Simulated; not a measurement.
# Which axis? Three views of GaSb

GaSb in the hexagonal space group P6₃/mmc, with a = 3.967 Å and c = 6.999 Å. The picture shows the structure after relaxing cell and atoms with r²SCAN.

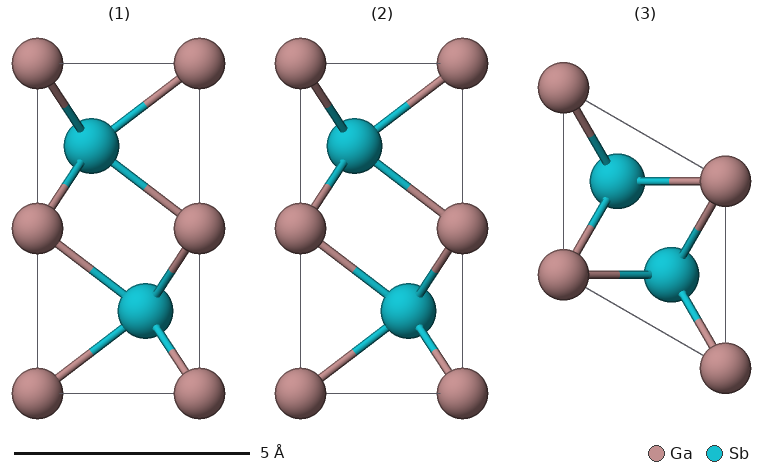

**Which panel looks down c?** Panel (3). Down c the outline of a hexagonal cell is a rhombus with angles of 60° and 120°, 3.97 Å on a side. The other two show rectangles of 3.44 by 7.00 Å, since a and b make an angle of 120° and so one of them is seen foreshortened.

Atoms that lie behind one another merge in such a view: the 14 balls drawn show at 8 places down a, 8 places down b and 6 places down c.

The structure was constructed for the calculation and doesn't come from an experiment.

Cost of the run (cell relaxation, r2SCAN, GaSb, 4 atoms, k-mesh 12×12×6, cutoff 500 eV): 36 s of wall time on 4 threads of Arm Neoverse V2, shared host.
